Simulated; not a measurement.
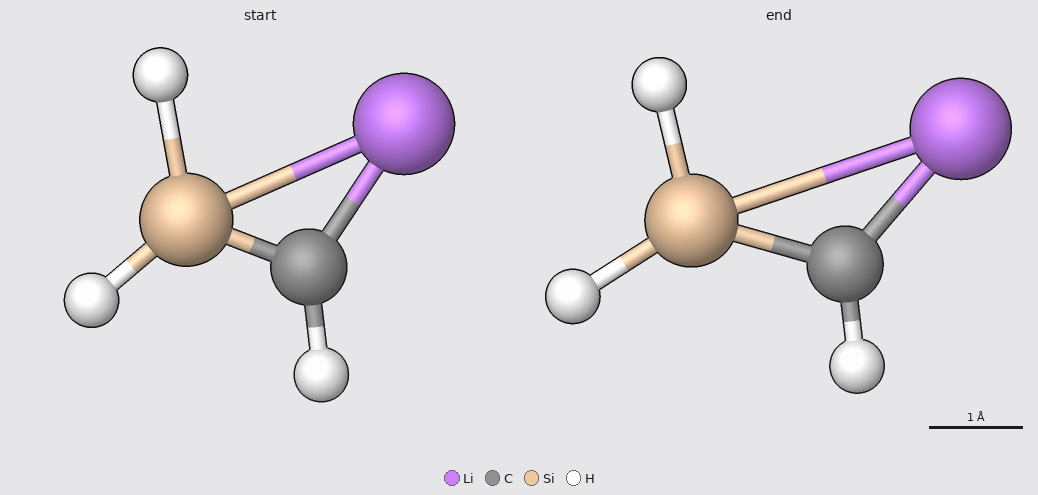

The structure of CH3LiSi before (left) and after (right) a relaxation, at one scale.

Style: ball-and-stick. Shown face on.

Method: RKS PBE-D4/def2-SVP. Settings: force threshold 0.03 eV/Å; at most 250 steps.

### What changed between the two?

After 8 geometry steps the energy has fallen by 71.4 kcal/mol. The largest force component goes from 17 to 0.026 eV/Å. The largest moves after the best rigid fit, 0.41 Å, are those of Li and H atoms. Largest moves by element: Li 0.41 Å, H 0.41 Å, C 0.19 Å, Si 0.15 Å. Near-neighbour distances that change, for instance: Li–Si 2.562 → 3.065 Å, C–Si 1.422 → 1.729 Å, H–Si 1.339 → 1.516 Å, H–Si 1.594 → 1.514 Å. Bond angles that change, for instance: C–Si–H 118.3° → 131.3°, Li–C–Si 102.1° → 114.3°, H–Si–H 120.1° → 109.1°. The run took 7.5 s on 2 threads of Arm Neoverse V2, on a shared host.
